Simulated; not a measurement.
**BH (SMILES [BH]) at CAM-B3LYP/def2-TZVP**

Aim: the electronic atomisation energy of BH at CAM-B3LYP/def2-TZVP, from 3 runs. 

Program for the calculation: unnamed code.

60 further runs of the same task are left out: 60 set aside as unsound or not needed.

**1. Starting point**

The species is BH (2 atoms), meant as a singlet with charge 0. SMILES: `[BH]`. Geometry: the measured bond length.

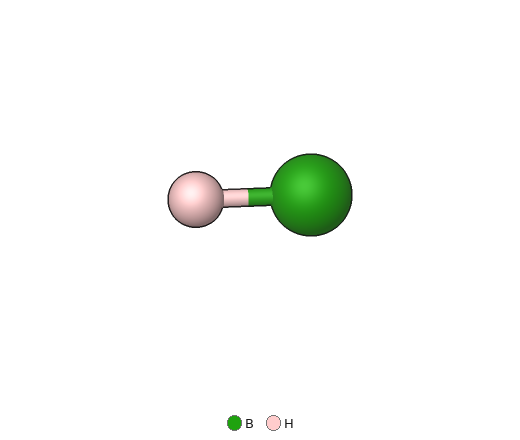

Viewed from a chosen angle; boron green, hydrogen pink.

**2. A single-point energy at CAM-B3LYP/def2-TZVP**

Contents of job.yaml:

```yaml
crystal:
  periodic: [false, false, false]
  atoms:
    - {symbol: B, position_ang: [0.000000, 0.000000, 0.000000]}
    - {symbol: H, position_ang: [0.000000, 0.000000, 1.232400]}
basis:
  gaussian: {orbitals: def2-TZVP}
hamiltonian: {xc: {name: CAM-B3LYP}}
accuracy: high
```

Launch:

```bash
$ dft run job.yaml --threads 1 --pin off --max-ram 2610MiB --events-out events.jsonl --progress --plain --runs-dir runs
```

Standard output:

```text
Warning: RAYON_NUM_THREADS=1 ignored (pool sized by the plan → 1); use --threads N
Functional definition: CAM-B3LYP
  name "CAM-B3LYP"
  parameter alpha = 0.19
  parameter beta = 0.46
  parameter omega = 0.33/bohr
  parameter ac = 0.81
  exchange = (1 - alpha - beta)*b88_x + beta*b88_x_sr(omega) + alpha*exact_x + beta*exact_x_lr(omega)
  correlation = (1 - ac)*vwn5_c + ac*lyp_c
481 factors; integrals over basis functions are off by at most 3.5e-9 eV
177 factors; integrals over basis functions are off by at most 1.7e-9 eV
mean field evaluation 1: about -687.5279 eV, gradient 6.1e0 eV
mean field evaluation 2: about -687.6788 eV, gradient 9.3e-1 eV
mean field evaluation 4: about -687.6841 eV, gradient 2.1e-1 eV
mean field evaluation 8: about -687.6845 eV, gradient 1.5e-3 eV
mean field evaluation 16: about -687.6845 eV, gradient 7.9e-9 eV
mean field -687.68449524 eV, -25.2719390708 hartree, gradient 7.9e-9 eV, S^2 0.000000; 0 other end points of the search recorded, 0 dependent functions left out
reference -687.68450792 eV, -25.2719395369 hartree; 3, 3 occupied and 34, 34 virtual orbitals, 481 factors
Total energy: -687.68450792 eV, -25.2719395369 hartree
```

It took 0.6 s on 1 thread of Arm Neoverse V1, shared host.

**3. The B atom at the same level**

Contents of input.yaml:

```yaml
crystal:
  periodic: [false, false, false]
  atoms:
    - {symbol: B, position_ang: [0.000000, 0.000000, 0.000000]}
basis:
  gaussian: {orbitals: def2-TZVP}
magnetization: {spin_polarized: true, initial_magnetization: 1}
hamiltonian: {xc: {name: CAM-B3LYP}}
accuracy: high
```

Run the same way, it converges to -24.64068 Eh (log not shown).

**4. The H atom, same level**

Contents of molecule.yaml:

```yaml
crystal:
  periodic: [false, false, false]
  atoms:
    - symbol: H
      position_ang: [0.000000, 0.000000, 0.000000]
basis:
  gaussian: {orbitals: def2-TZVP}
magnetization: {spin_polarized: true, initial_magnetization: 1}
hamiltonian: {xc: {name: CAM-B3LYP}}
accuracy: high
```

Run the same way, it converges to -0.49881 Eh (log not shown).

**5. Summary of results**

At CAM-B3LYP/def2-TZVP:

```
                     quantity         value
       molecule: total energy  -25.27194 Eh
         B atom: total energy  -24.64068 Eh
                 B atom: ⟨S²⟩         0.754
         H atom: total energy   -0.49881 Eh
                 H atom: ⟨S²⟩         0.750
electronic atomisation energy      3.604 eV
```

**Reading.** Taking the molecule apart into free atoms costs 3.60 eV (348 kJ/mol), before zero-point energy and without spin-orbit coupling.
